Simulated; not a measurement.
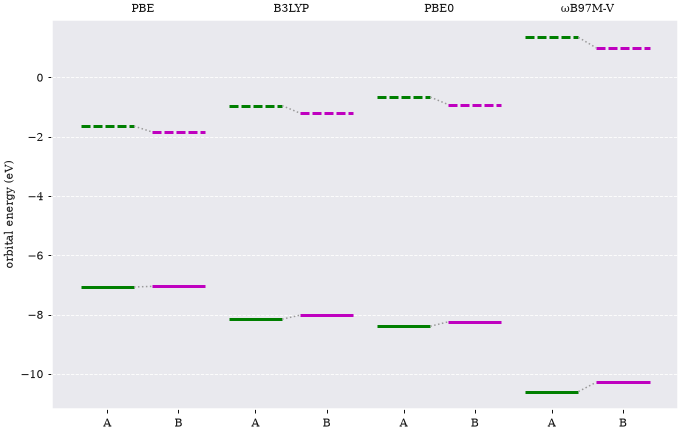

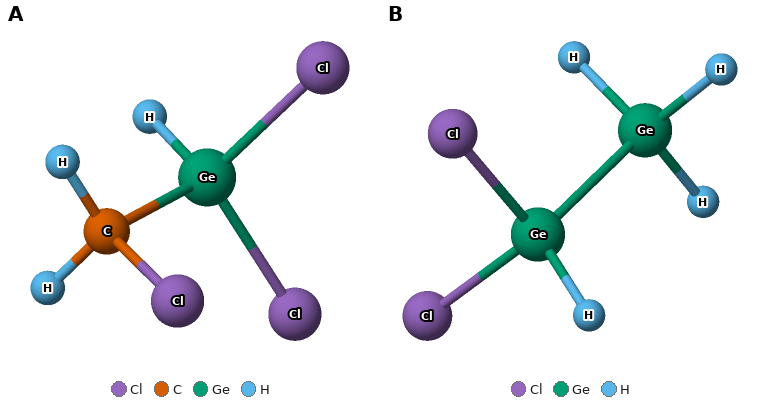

One change: A, CH₃Cl₃Ge (SMILES Cl[CH2][GeH]([Cl])[Cl]), becomes B, Ge₂H₄Cl₂ (SMILES [Cl][GeH]([Cl])[GeH3]). CH₂Cl (bound through C) on Ge is replaced by GeH₃. HOMO (solid) and LUMO (dashed) computed in def2-TZVPP at PBE0-D4/def2-TZVP geometries, both minima by their frequencies, gas phase. Empty levels above zero depend strongly on the basis.

Question: What does the change do to HOMO and LUMO?

Answer: PBE: the HOMO rises by 0.02 eV, the LUMO falls by 0.20 eV, and the separation goes from 5.43 to 5.21 eV. B3LYP: the HOMO rises by 0.13 eV, the LUMO falls by 0.25 eV, and the separation goes from 7.20 to 6.82 eV. PBE0: the HOMO rises by 0.15 eV, the LUMO falls by 0.25 eV, and the separation goes from 7.73 to 7.33 eV. ωB97M-V: the HOMO rises by 0.31 eV, the LUMO falls by 0.35 eV, and the separation goes from 11.95 to 11.28 eV.

Question: Do the functionals agree on the effect?

Answer: They agree on the direction for both levels; the HOMO shift lies between 0.02 and 0.31 eV and the LUMO shift between −0.35 and −0.20 eV, while the separations themselves differ by up to 6.5 eV between functionals.

Note: one conformer of each flexible molecule.
